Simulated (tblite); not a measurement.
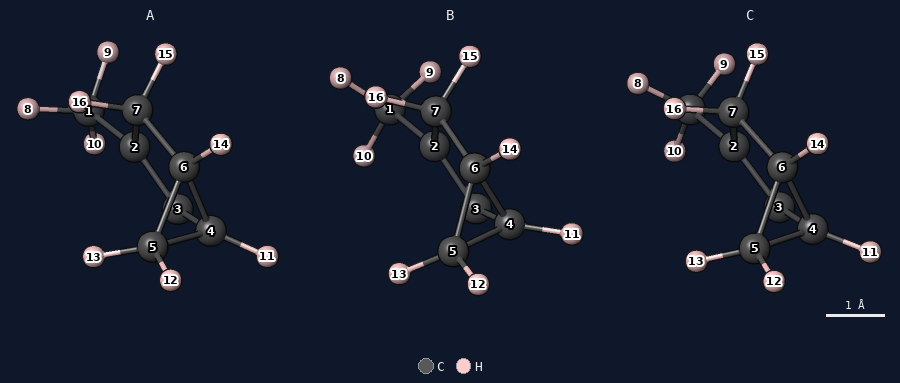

3 geometries from one relaxation of C7H9 (multiplicity 2), in shuffled order. A ball-and-stick model, seen from a free direction.

Level of theory: tblite 0.8.0, GFN2-xTB geometry optimisation, gas phase. 

### Put them in the order of the run, from the start to the converged end.

B, C, A. They are steps 0, 42, 85, at +56.9 kJ/mol, +1.80 kJ/mol relative to the last. The largest move after the best rigid fit is that of H10, 0.66 Å. By element the largest moves are H 0.66 Å, C 0.17 Å. Near-neighbour distances that change, for instance: C2–C7 1.483 → 1.533 Å, C1–H8 1.128 → 1.091 Å, C6–C7 1.488 → 1.523 Å, C1–C2 1.519 → 1.487 Å. Bond angles that change, for instance: C6–C4–H11 114.4° → 123.3°, H9–C1–H10 117.2° → 108.9°, C2–C3–C4 108.5° → 116.2°. Groups turn about C1–C2 by about 35°. After 85 geometry steps the energy has fallen by 56.9 kJ/mol. Cost: 1.2 s on 1 thread of AMD EPYC, on a shared host.
